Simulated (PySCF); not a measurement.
# C₅H₉NOSi: what the fields show

| atom | x (Å) | y (Å) | z (Å) |
| --- | --- | --- | --- |
| C | -2.9421 | 0.4077 | 0.0579 |
| O | -2.2404 | -0.8069 | -0.0084 |
| C | -0.8807 | -0.7002 | -0.0288 |
| C | -0.0206 | -1.8296 | -0.1006 |
| C | 1.2517 | -1.3479 | -0.1060 |
| N | 1.2349 | 0.0176 | -0.0451 |
| Si | 2.6378 | 1.0517 | 0.0434 |
| C | -0.0860 | 0.4097 | 0.0062 |
| H | -2.7242 | 1.0425 | -0.8084 |
| H | -3.9999 | 0.1490 | 0.0612 |
| H | -2.6978 | 0.9597 | 0.9725 |
| H | -0.3350 | -2.8523 | -0.1438 |
| H | 2.1836 | -1.8762 | -0.1507 |
| H | 3.2154 | 0.9585 | 1.3869 |
| H | 2.1487 | 2.3986 | -0.2369 |
| H | 3.5798 | 0.5793 | -0.9701 |
| H | -0.3323 | 1.4507 | 0.0606 |

Geometry: GFN2-xTB.

Method: PBE0/pcSseg-1, SCF density, gas phase, non-relativistic (PySCF 2.14.0).

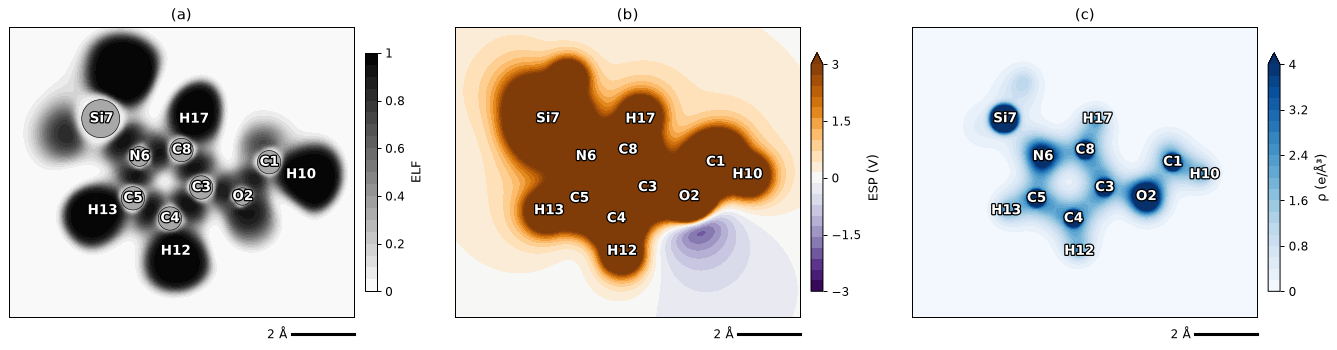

Figure 1. (a) electron localisation function; (b) electrostatic potential; (c) total electron density on the plane of atoms C3, C4 and C5. Grey discs cover the atomic cores in the ELF map.

> What do the fields say about this system?

- The section cuts through C, O, N, Si and H sites.
- C–C (1.36 Å): the density is about 2.2 e/Å³ at the midpoint; the ELF peaks at about 0.95 between the atoms, as expected for a covalent bond.
- C–O (1.36 Å): the density is about 2.3 e/Å³ at the midpoint, with its minimum of 2 e/Å³ about 0.5 Å from C; the ELF peaks at about 0.90 between the atoms: a polar covalent bond.
- C–N (1.37 Å): ρ at the midpoint is about 2.3 e/Å³; the ELF peaks at about 0.90 between the atoms (a covalent bond).
- Si–N (1.75 Å): the density is about 1.1 e/Å³ at the midpoint; the ELF peaks at about 0.95 between the atoms (a shared but strongly polarised pair).
- C–H (1.07 Å): ρ at the midpoint is about 2.1 e/Å³; the ELF climbs to about 1 towards the hydrogen, as it does in any bond to H; a covalent bond by its length.
- The ELF also peaks beside O2, away from the bonds: lone-pair regions.
- In this plane, outside the dense part of the molecule, the potential is most negative (−1.9 V) near O2.

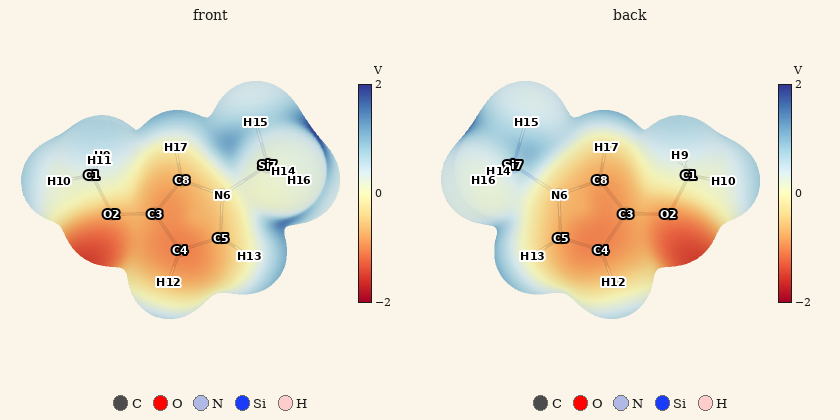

Figure 2. The electrostatic potential painted on the density surface at 0.002 e/bohr³, seen from the front and from behind; red is negative and blue positive.

> Describe the electrostatic potential map.

The most negative region (about −1.5 V) lies over O2, the most positive (about +1.8 V) over Si7. O2 is a likely acceptor of a hydrogen bond.

Cost: the PBE0/pcSseg-1 NMR shielding run behind this (17 atoms in its input) needed 38 s of wall time on one thread of Arm Neoverse V1, with a peak memory of 0.76 GiB. The host was shared, so the time is rough.
